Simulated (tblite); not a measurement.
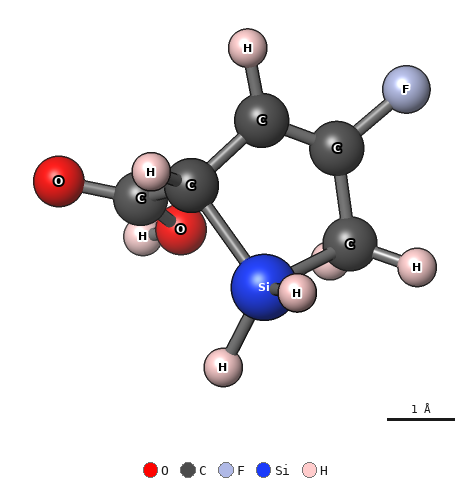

The starting structure (ball-and-stick view, seen at a tilt).

## C₅H₇FO₂Si: geometry relaxation (part 1 of 2)

The run: geometry relaxation of C₅H₇FO₂Si. Method and program: GFN2-xTB geometry optimisation, gas phase (tblite 0.8.0).

It belongs to a series of runs on one base structure; here: constitutional isomer.

### Input file
```
{"job": {"kind": "relax", "xc": "GFN2-xTB", "basis": "xTB"}, "charge": 0, "multiplicity": 1}
O      2.697500     0.637000    -1.027600
C      1.674900     0.328500    -0.362600
O      1.780500     0.053600     1.027000
C      0.384500     0.252800    -1.086400
C     -0.529500     1.213400    -0.448700
C     -1.258700     0.815800     0.519900
F     -2.151600     1.686300     1.164600
C     -1.134700    -0.568300     0.996200
Si    -0.494100    -1.361500    -0.575100
H      2.685800     0.128100     1.463300
H      0.461800     0.327100    -2.168300
H     -0.574000     2.263500    -0.844100
H     -0.348200    -0.616400     1.766200
H     -2.087800    -1.015100     1.325200
H      0.448300    -2.422700    -0.281000
H     -1.562300    -1.713100    -1.480200
```

The first line tells a small driver script what to run in tblite; the rest is the geometry in Å.

Launched with:
```bash
OMP_NUM_THREADS=1 python <driver script> task.json out
```

### What the program printed
```
step      E/eV     max force
  0    -784.37681    4.637
  1    -784.62341    5.317
  2    -784.89568    1.342
  3    -784.97413    1.920
  4    -785.07615    0.983
  5    -785.16370    0.377
  6    -785.17582    0.323
  7    -785.19353    0.381
  8    -785.20653    0.335
  9    -785.21501    0.225
 10    -785.21917    0.150
 11    -785.22270    0.171
 12    -785.22642    0.174
 13    -785.22987    0.141
 14    -785.23278    0.134
 15    -785.23566    0.179
 16    -785.23893    0.184
 17    -785.24229    0.180
 18    -785.24540    0.135
 19    -785.24831    0.153
 20    -785.25118    0.131
 21    -785.25410    0.142
 22    -785.25711    0.116
 23    -785.26036    0.183
 24    -785.26401    0.196
 25    -785.26797    0.171
 26    -785.27209    0.151
 27    -785.27636    0.161
 28    -785.28059    0.187
 29    -785.28428    0.146
 30    -785.28727    0.149
 31    -785.28981    0.122
 32    -785.29207    0.115
 33    -785.29401    0.112
 34    -785.29551    0.101
 35    -785.29668    0.080
 36    -785.29778    0.081
 37    -785.29893    0.091
 38    -785.29980    0.111
 39    -785.30084    0.068
 40    -785.30153    0.061
 41    -785.30208    0.063
 42    -785.30244    0.056
 43    -785.30288    0.041
 44    -785.30323    0.050
 45    -785.30355    0.047
 46    -785.30385    0.049
 47    -785.30417    0.041
 48    -785.30449    0.041
 49    -785.30482    0.053
 50    -785.30514    0.054
 51    -785.30548    0.054
 52    -785.30585    0.041
 53    -785.30624    0.043
 54    -785.30664    0.056
 55    -785.30702    0.048
 56    -785.30732    0.042
 57    -785.30756    0.040
 58    -785.30780    0.036
 59    -785.30807    0.050
 60    -785.30839    0.050
 61    -785.30874    0.059
 62    -785.30910    0.053
 63    -785.30942    0.040
 64    -785.30964    0.034
 65    -785.30978    0.031
 66    -785.30991    0.031
 67    -785.31003    0.025
 68    -785.31015    0.027
 69    -785.31027    0.029
 70    -785.31038    0.025
 71    -785.31048    0.022
 72    -785.31058    0.038
 73    -785.31067    0.031
 74    -785.31074    0.023
 75    -785.31081    0.017
 76    -785.31087    0.019
 77    -785.31094    0.023
 78    -785.31100    0.021
 79    -785.31108    0.022
 80    -785.31118    0.026
 81    -785.31133    0.034
 82    -785.31144    0.058
 83    -785.31156    0.029
 84    -785.31163    0.026
 85    -785.31175    0.027
 86    -785.31188    0.038
 87    -785.31215    0.063
 88    -785.31243    0.046
 89    -785.31259    0.088
 90    -785.31262    0.067
 91    -785.31272    0.019
 92    -785.31275    0.019
 93    -785.31284    0.031
 94    -785.31293    0.031
 95    -785.31307    0.031
 96    -785.31320    0.024
 97    -785.31327    0.019
 98    -785.31330    0.024
 99    -785.31333    0.018
100    -785.31336    0.053
101    -785.31343    0.027
102    -785.31353    0.018
103    -785.31358    0.008
```

### Trajectory as extended XYZ (Å, eV, eV/Å), 14 of the 104 frames kept, from step=0 to step=103
```
16
Properties=species:S:1:pos:R:3:forces:R:3 step=0 energy=-784.37681
O     2.6975    0.6370   -1.0276   -2.3990  -0.9730   2.4520
C     1.6749    0.3285   -0.3626    4.4290   0.8640  -1.0660
O     1.7805    0.0536    1.0270   -0.0150   0.3440  -1.7230
C     0.3845    0.2528   -1.0864   -0.2990  -1.1060   0.8980
C    -0.5295    1.2134   -0.4487    0.7920   3.2660  -2.8730
C    -1.2587    0.8158    0.5199   -2.5630   0.4280   2.8480
F    -2.1516    1.6863    1.1646    0.8780  -0.9570  -0.5110
C    -1.1347   -0.5683    0.9962   -0.5040  -0.6340   0.6760
Si   -0.4941   -1.3615   -0.5751    0.4860  -0.8140   0.0170
H     2.6858    0.1281    1.4633   -1.2130   0.0970  -1.3730
H     0.4618    0.3271   -2.1683    0.5620   0.4860   0.2350
H    -0.5740    2.2635   -0.8441    0.1140  -1.0350   0.4660
H    -0.3482   -0.6164    1.7662   -0.6520  -0.0750   0.0620
H    -2.0878   -1.0151    1.3252    0.4700   0.4270   0.2820
H     0.4483   -2.4227   -0.2810    0.1260  -0.2670  -0.0680
H    -1.5623   -1.7131   -1.4802   -0.2130  -0.0510  -0.3230
16
Properties=species:S:1:pos:R:3:forces:R:3 step=8 energy=-785.20653
O     2.7822    0.6248   -0.9644   -0.0840  -0.0220   0.0140
C     1.7510    0.3488   -0.4130   -0.0470  -0.1390   0.2270
O     1.7058    0.0562    0.9085    0.2100   0.1170  -0.2330
C     0.4025    0.2390   -1.0473   -0.0840  -0.0540  -0.0100
C    -0.5366    1.2582   -0.4622   -0.0690  -0.0320   0.0600
C    -1.2881    0.8390    0.5462    0.0640  -0.0880   0.0570
F    -2.1570    1.6446    1.1976    0.0870  -0.0920  -0.0800
C    -1.1725   -0.5794    1.0132   -0.0190   0.1040  -0.0100
Si   -0.4658   -1.4129   -0.5456    0.1030   0.0390   0.0210
H     2.5948    0.1556    1.2876   -0.0670  -0.0210   0.0190
H     0.5463    0.3868   -2.1105   -0.0590   0.0960  -0.2470
H    -0.5552    2.2645   -0.8476    0.0330  -0.0010   0.0560
H    -0.4403   -0.6288    1.8179   -0.0580   0.0060   0.1340
H    -2.1091   -0.9638    1.4028   -0.1430   0.0480  -0.0370
H     0.4777   -2.5019   -0.2921   -0.0720   0.0230  -0.0340
H    -1.5433   -1.7218   -1.5025    0.2050   0.0150   0.0620
16
Properties=species:S:1:pos:R:3:forces:R:3 step=16 energy=-785.23893
O     2.7825    0.6105   -0.9950   -0.0200  -0.0220   0.0020
C     1.7517    0.3453   -0.4383   -0.0170  -0.0180   0.0880
O     1.7058    0.0636    0.8830    0.0970   0.0520  -0.1340
C     0.4005    0.2417   -1.0653   -0.0460   0.0150   0.0420
C    -0.5359    1.2496   -0.4632    0.0590   0.0560   0.1650
C    -1.2665    0.8300    0.5571   -0.0670  -0.0140   0.0680
F    -2.1411    1.6342    1.1985    0.0310   0.0430   0.0280
C    -1.1808   -0.5827    1.0345   -0.0350   0.0680  -0.0530
Si   -0.4330   -1.4095   -0.5117    0.0580   0.0010  -0.0730
H     2.5902    0.1574    1.2713   -0.0200  -0.0140  -0.0100
H     0.5138    0.4193   -2.1316    0.0030  -0.0850  -0.1000
H    -0.5432    2.2690   -0.8127   -0.0060  -0.0190  -0.0350
H    -0.5109   -0.6368    1.8943   -0.0450  -0.0170  -0.0050
H    -2.1571   -0.9318    1.3629   -0.0400  -0.0570  -0.0560
H     0.4811   -2.5237   -0.2912    0.0430   0.0270   0.0610
H    -1.4648   -1.7272   -1.5040    0.0050  -0.0170   0.0130
16
Properties=species:S:1:pos:R:3:forces:R:3 step=24 energy=-785.26401
O     2.7890    0.5813   -1.0660   -0.0580  -0.0680   0.0040
C     1.7645    0.3432   -0.4868   -0.0270   0.1100   0.1600
O     1.7268    0.0871    0.8399    0.0930  -0.0180  -0.0500
C     0.3916    0.2539   -1.0617   -0.0020   0.0160   0.0290
C    -0.5141    1.2679   -0.4179   -0.0290  -0.0190  -0.0070
C    -1.2567    0.8472    0.5943   -0.1050  -0.0810  -0.0920
F    -2.1051    1.6672    1.2550    0.0860  -0.0390  -0.0050
C    -1.2280   -0.5853    1.0231   -0.0160   0.0700   0.0060
Si   -0.3902   -1.4033   -0.4798   -0.0310  -0.0290  -0.0220
H     2.6106    0.1542    1.2327    0.0230   0.0140  -0.0470
H     0.4538    0.3963   -2.1371    0.0100   0.0640  -0.0700
H    -0.5245    2.2862   -0.7728    0.0620  -0.0080   0.0500
H    -0.6540   -0.6730    1.9449    0.0370  -0.0550   0.0220
H    -2.2303   -0.9526    1.2388   -0.0380   0.0720  -0.0180
H     0.5355   -2.4981   -0.2186    0.0550   0.0450   0.0700
H    -1.3765   -1.7633   -1.4996   -0.0600  -0.0720  -0.0290
16
Properties=species:S:1:pos:R:3:forces:R:3 step=32 energy=-785.29207
O     2.7697    0.5278   -1.1491   -0.0510  -0.0210  -0.0590
C     1.7603    0.3439   -0.5239    0.0340   0.0610   0.0800
O     1.7819    0.1231    0.8075    0.0180  -0.0060  -0.0350
C     0.3687    0.2658   -1.0591    0.0610  -0.0280   0.0280
C    -0.5112    1.2767   -0.3834    0.0900  -0.0160   0.0390
C    -1.2681    0.8440    0.6112    0.0550   0.0240   0.0210
F    -2.0316    1.6880    1.3408   -0.0510  -0.0620  -0.0310
C    -1.3131   -0.6023    0.9851   -0.0330   0.1100   0.0090
Si   -0.3659   -1.4102   -0.4598   -0.0680   0.0130   0.0450
H     2.6939    0.1633    1.1373   -0.0470   0.0160  -0.0130
H     0.4096    0.4206   -2.1357   -0.0150   0.0130  -0.0290
H    -0.4535    2.3129   -0.6777   -0.0120  -0.0180   0.0370
H    -0.8414   -0.7417    1.9598    0.0100  -0.0160  -0.0520
H    -2.3487   -0.9283    1.0884    0.0160   0.0000  -0.0040
H     0.6361   -2.3946   -0.0619   -0.0290   0.0080  -0.0200
H    -1.2944   -1.8799   -1.4910    0.0240  -0.0750  -0.0170
16
Properties=species:S:1:pos:R:3:forces:R:3 step=40 energy=-785.30153
O     2.7557    0.4941   -1.2240    0.0050  -0.0070  -0.0270
C     1.7673    0.3415   -0.5591    0.0210  -0.0040   0.0360
O     1.8220    0.1514    0.7739    0.0070  -0.0050   0.0200
C     0.3594    0.2699   -1.0477    0.0330   0.0050   0.0060
C    -0.4808    1.2876   -0.3350   -0.0220  -0.0100  -0.0130
C    -1.2615    0.8501    0.6374   -0.0110   0.0190   0.0010
F    -2.0197    1.6892    1.3763   -0.0370   0.0110   0.0040
C    -1.3698   -0.6017    0.9627    0.0040   0.0250  -0.0310
Si   -0.3662   -1.4102   -0.4398    0.0290   0.0160  -0.0190
H     2.7399    0.1803    1.0841    0.0120   0.0240  -0.0130
H     0.3695    0.4348   -2.1241   -0.0460  -0.0010  -0.0160
H    -0.4005    2.3295   -0.5996    0.0270   0.0050   0.0250
H    -0.9604   -0.7916    1.9551    0.0040   0.0000   0.0070
H    -2.4187   -0.8955    0.9910   -0.0220  -0.0140   0.0240
H     0.6676   -2.3288    0.0216    0.0040  -0.0600   0.0120
H    -1.2111   -1.9914   -1.4844   -0.0080  -0.0040  -0.0160
16
Properties=species:S:1:pos:R:3:forces:R:3 step=48 energy=-785.30449
O     2.7556    0.4809   -1.2424   -0.0170   0.0020  -0.0370
C     1.7727    0.3406   -0.5664    0.0230  -0.0170   0.0200
O     1.8429    0.1618    0.7679   -0.0080   0.0180   0.0080
C     0.3581    0.2721   -1.0394    0.0360  -0.0020   0.0180
C    -0.4738    1.2934   -0.3198   -0.0030  -0.0240   0.0130
C    -1.2710    0.8543    0.6385   -0.0220  -0.0200  -0.0150
F    -2.0386    1.6892    1.3731    0.0010  -0.0020  -0.0070
C    -1.3861   -0.6003    0.9510    0.0030  -0.0030   0.0130
Si   -0.3628   -1.4148   -0.4361   -0.0050   0.0370  -0.0120
H     2.7642    0.2016    1.0680   -0.0070   0.0060  -0.0250
H     0.3461    0.4388   -2.1167    0.0140  -0.0120   0.0140
H    -0.3707    2.3380   -0.5675    0.0010  -0.0150   0.0090
H    -0.9784   -0.7959    1.9434   -0.0010   0.0100   0.0240
H    -2.4356   -0.8944    0.9819    0.0060  -0.0040  -0.0150
H     0.6592   -2.3435    0.0404   -0.0150   0.0070   0.0050
H    -1.1893   -2.0126   -1.4872   -0.0060   0.0180  -0.0120
```

Timing: the GFN2-xTB geometry optimisation behind this (16 atoms in its input) took 0.79 s on one thread of Arm Neoverse V1, with a peak memory of 0.17 GiB. The host was shared with other jobs, which can slow a run.
